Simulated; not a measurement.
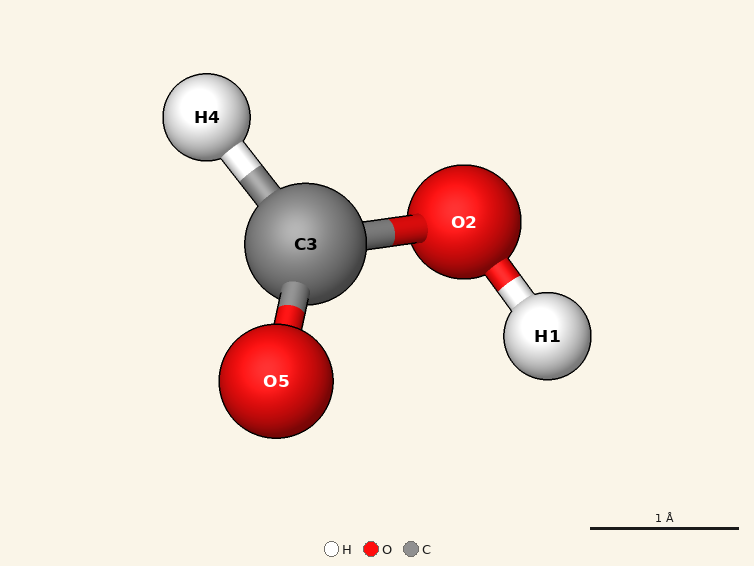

The view is orthographic, and the bar gives the scale. The geometry was computed by an optimisation with PBE0-D4/def2-TZVP.

Reconstruct the coordinates (Å) as seen: x to the right, y up, z towards the viewer, origin at the mean of the atomic positions.

```xyz
5
CH2O2
H    1.27  -0.52  -0.48
O    0.71   0.26  -0.61
C   -0.37   0.11   0.16
H   -1.04   0.97   0.04
O   -0.57  -0.82   0.89
```

Time and hardware: the PBE0-D4/def2-TZVP relaxation behind this (5 atoms in its input) took 7 s (wall time) on 2 threads of Arm Neoverse V1. The host was shared, so the time is rough. The program was a development build.
